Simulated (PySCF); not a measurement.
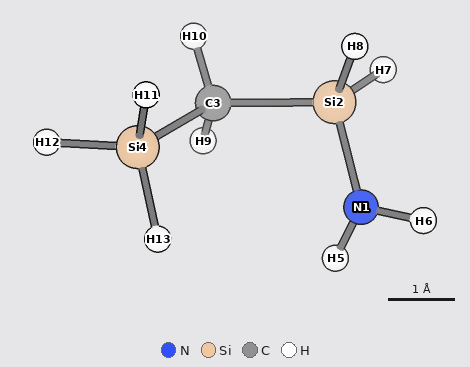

*The structure (ball-and-stick view, seen at a tilt; atoms are numbered from 1 in the order of the input).*

**NMR shielding calculation, with input and output: CH₉NSi₂**

The run: NMR shielding calculation of CH₉NSi₂, SMILES N[SiH2]C[SiH3]. Method and program: GIAO B3LYP/Sadlej pVTZ NMR shielding, non-relativistic, gas phase (PySCF 2.14.0).

The geometry comes from this level: GFN2-xTB. It belongs to a series of runs on one base structure; here: B3LYP/Sadlej pVTZ. Figures and captions count atoms from 1; the log counts them from 0 in places.

Output
```
coarse grid: 10976 points
cycle   1  E = -677.2694240985  dE =  3.569e-02  |g| = 5.842e-01  |ddm| = 1.653e+01
cycle   2  E = -677.1776111988  dE =  9.181e-02  |g| = 8.343e-01  |ddm| = 3.296e+00
cycle   3  E = -677.3443687410  dE = -1.668e-01  |g| = 7.370e-02  |ddm| = 1.814e+00
cycle   4  E = -677.3454367724  dE = -1.068e-03  |g| = 3.461e-02  |ddm| = 3.519e-01
cycle   5  E = -677.3457202262  dE = -2.835e-04  |g| = 7.427e-03  |ddm| = 1.258e-01
cycle   6  E = -677.3457357656  dE = -1.554e-05  |g| = 1.267e-03  |ddm| = 2.899e-02
cycle   7  E = -677.3457362738  dE = -5.082e-07  |g| = 1.979e-04  |ddm| = 5.597e-03
final grid: 94400 points
cycle   8  E = -677.3505867027  dE = -1.826e-05  |g| = 3.922e-03  |ddm| = 4.223e-01
cycle   9  E = -677.3505825043  dE =  4.198e-06  |g| = 5.823e-03  |ddm| = 3.954e-02
cycle  10  E = -677.3505906268  dE = -8.123e-06  |g| = 3.040e-04  |ddm| = 1.268e-02
cycle  11  E = -677.3505906483  dE = -2.158e-08  |g| = 1.508e-04  |ddm| = 1.313e-03
cycle  12  E = -677.3505906533  dE = -4.950e-09  |g| = 4.655e-05  |ddm| = 5.685e-04
cycle  13  E = -677.3505906539  dE = -5.814e-10  |g| = 7.652e-06  |ddm| = 1.663e-04
```

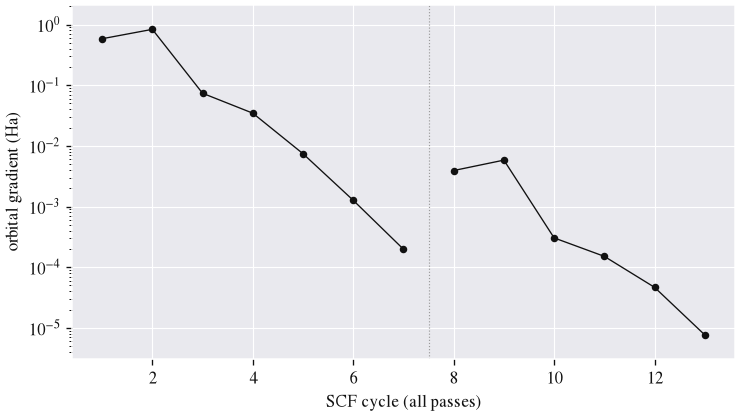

*Convergence of the self-consistent field: orbital gradient against the SCF cycle. The dotted line marks the change from a coarse to the final integration grid.*

The first 7 cycles use a coarse grid, the final grid takes over at cycle 8, and the field converges after 13 cycles in all.

```
converged SCF energy = -677.3505906539

GIAO shielding tensors (ppm)
atom      isotropic    diamagn.    paramagn.     s11        s22        s33       span
  0 N      259.695     185.703      73.992    233.270    257.306    288.509     55.239
  1 Si     380.349     900.340    -519.991    351.947    362.958    426.142     74.196
  2 C      203.602      44.657     158.945    194.850    202.114    213.843     18.994
  3 Si     421.745     896.081    -474.336    396.216    404.559    464.459     68.243
  4 H       32.291      23.748       8.542     25.426     30.263     41.183     15.757
  5 H       32.011      28.134       3.876     25.054     27.555     43.423     18.369
  6 H       26.507      32.325      -5.819     22.709     24.607     32.204      9.495
  7 H       27.220      38.826     -11.606     24.480     25.225     31.954      7.474
  8 H       31.861      15.255      16.606     27.998     29.442     38.141     10.143
  9 H       32.081      12.993      19.088     27.359     29.280     39.603     12.244
 10 H       28.105      38.206     -10.101     24.991     26.212     33.112      8.121
 11 H       27.891      30.653      -2.761     24.471     25.697     33.506      9.035
 12 H       27.995      38.992     -10.997     24.322     27.368     32.294      7.972
```

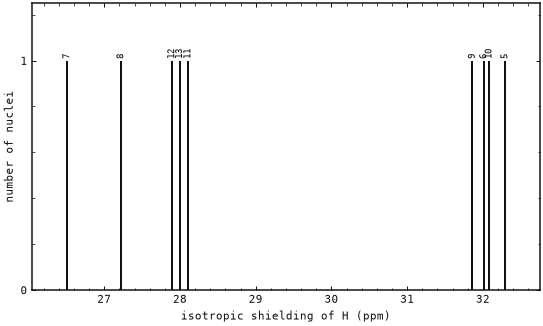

*Isotropic shieldings of the hydrogen nuclei in this fixed geometry, labelled by atom number; shielding grows to the right, so chemical shift grows to the left.*

The least shielded is H7 (26.5 ppm), the most shielded H5 (32.3 ppm).

This output came from the following input.

Input file
```
{"job": {"kind": "nmr", "xc": "B3LYP", "basis": "Sadlej pVTZ", "pop": false}, "charge": 0, "multiplicity": 1}
N     -1.783389     0.755855    -0.515733
Si    -1.134802    -0.799826    -0.158818
C      0.716892    -0.720066    -0.563622
Si     1.685250     0.688096     0.256423
H     -1.474554     1.235624    -1.345374
H     -2.766447     0.918388    -0.373890
H     -1.734788    -1.912437    -0.922321
H     -1.390889    -1.012227     1.266808
H      0.842613    -0.652137    -1.644927
H      1.165219    -1.669993    -0.272679
H      1.598058     0.582039     1.714255
H      3.097414     0.597158    -0.140855
H      1.175033     1.990013    -0.178244
```

The first line tells a small driver script what to run in PySCF; the rest is the geometry in Å.

Launched with:
```bash
OMP_NUM_THREADS=1 python <driver script> task.json out
```

Results in brief

| quantity | value |
| --- | --- |
| outcome | converged |
| total energy | −677.350591 hartree |
| HOMO | −7.12 eV |
| LUMO | −0.46 eV |
| dipole moment | 1.28 D |
| isotropic shielding, N | 259.7 ppm |
| isotropic shielding, Si | 380.3 to 421.7 ppm |
| isotropic shielding, C | 203.6 ppm |
| isotropic shielding, H | 26.5 to 32.3 ppm |
| hardware | 1 CPU thread, shared host |
| wall time | 15 s |
| peak memory | 0.74 GiB |

Remarks

Settings chosen away from the usual ones: B3LYP/Sadlej pVTZ.

Hardware: one thread of Arm Neoverse V2. The machine was shared with other jobs.
